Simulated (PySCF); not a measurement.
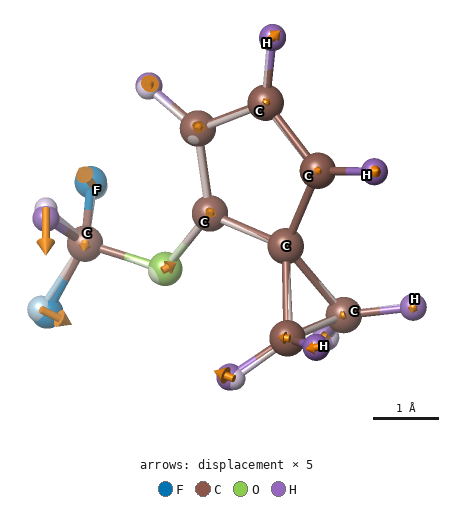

A relaxation of C8H8F2O. The starting structure is drawn faded, the final one solid; orange arrows show the displacements, 5 times their true length. The two geometries are superimposed by the best rigid fit.

The picture is a ball-and-stick view, seen at a tilt.

The start comes from GFN2-xTB.

These are results of PBE0-D3(BJ)/def2-SVP geometry optimisation, gas phase in PySCF, not measurements. 

Q: What did the optimiser do to the structure, and how much energy did it gain?

A: After 7 geometry steps the energy has fallen by 8.11 kJ/mol. The largest move after the best rigid fit is that of an H atom, 0.17 Å. Largest moves by element: H 0.17 Å, F 0.13 Å, O 0.05 Å, C 0.05 Å. Among the contacts that change: C–O 1.382 → 1.357 Å, C–O 1.347 → 1.364 Å, C–H 1.074 → 1.091 Å, C–C 1.446 → 1.462 Å. Bond angles that change, for instance: O–C–H 114.4° → 111.9°, F–C–F 106.0° → 108.1°.

Cost: the PBE0-D3(BJ)/def2-SVP geometry optimisation behind this (19 atoms in its input) needed 2 min on one thread of Intel Xeon 6975P-C, with a peak memory of 0.86 GiB. The host was shared with other jobs.
